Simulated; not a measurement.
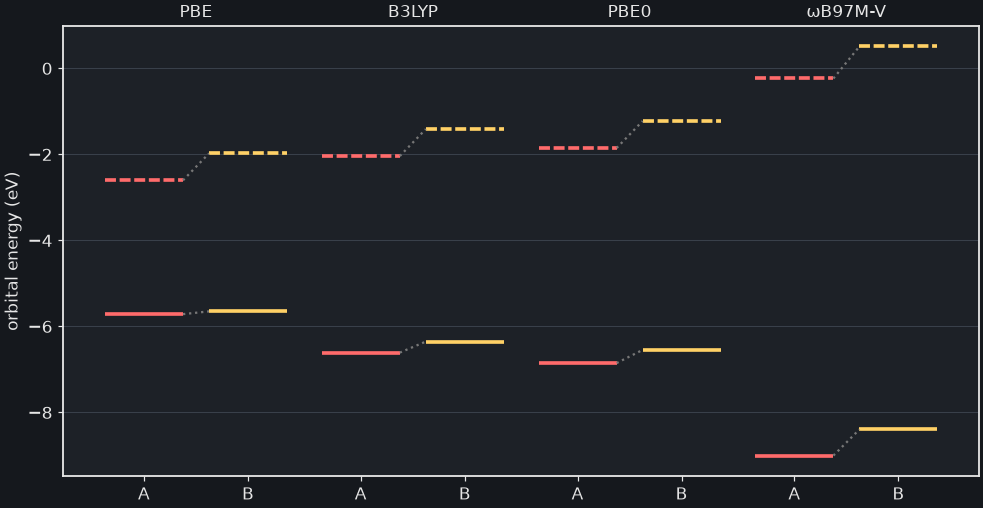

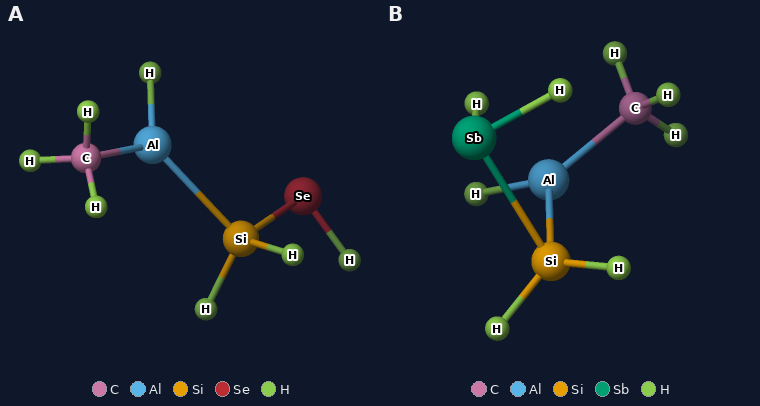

One change: A, CH₇AlSeSi (SMILES [CH3][AlH][SiH2][SeH]), becomes B, CH₈AlSbSi (SMILES [CH3][AlH][SiH2][SbH2]). SeH on Si is replaced by SbH₂. HOMO (solid) and LUMO (dashed) computed in def2-TZVPP at PBE0-D4/def2-TZVP geometries, both minima by their frequencies, gas phase. Empty levels above zero depend strongly on the basis.

> What does the change do to HOMO and LUMO?

PBE: the HOMO rises by 0.06 eV, the LUMO rises by 0.63 eV, and the separation goes from 3.11 to 3.67 eV. B3LYP: the HOMO rises by 0.26 eV, the LUMO rises by 0.63 eV, and the separation goes from 4.57 to 4.94 eV. PBE0: the HOMO rises by 0.31 eV, the LUMO rises by 0.63 eV, and the separation goes from 5.00 to 5.32 eV. ωB97M-V: the HOMO rises by 0.61 eV, the LUMO rises by 0.74 eV, and the separation goes from 8.77 to 8.90 eV.

> Do the functionals agree on the effect?

They agree on the direction for both levels; the HOMO shift lies between 0.06 and 0.61 eV and the LUMO shift between 0.63 and 0.74 eV, while the separations themselves differ by up to 5.7 eV between functionals.

Caveats: core potentials past krypton; spin-orbit coupling is left out, and with Sb it can shift these values; one conformer of each flexible molecule.
